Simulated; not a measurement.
# Ca on the Pb(111) surface

Ca atoms on one face of a Pb(111) slab of four planes, one for every four atoms of the outermost plane. The atoms were relaxed with PBE. Deeper planes are drawn paler.

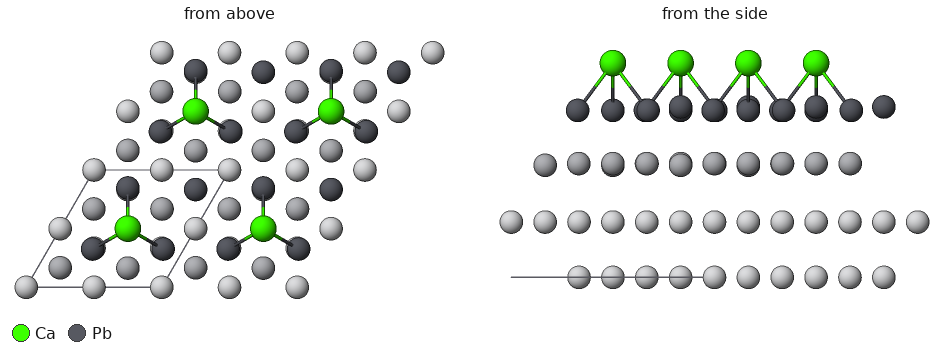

Each Ca sits in a hollow between three atoms, 2.40 Å above the outermost plane of Pb, with Ca–Pb distances of 3.22 Å. No atom of the second plane lies below it, which makes it the fcc hollow. Whether another site would be lower in energy isn't told by this run.

Cost of the run (relaxation of atoms and DOS, PBE, CaPb16, 17 atoms, k-mesh 5×5×1, cutoff 420 eV): 2.5 min of wall time on 4 threads of Arm Neoverse V2, shared host.
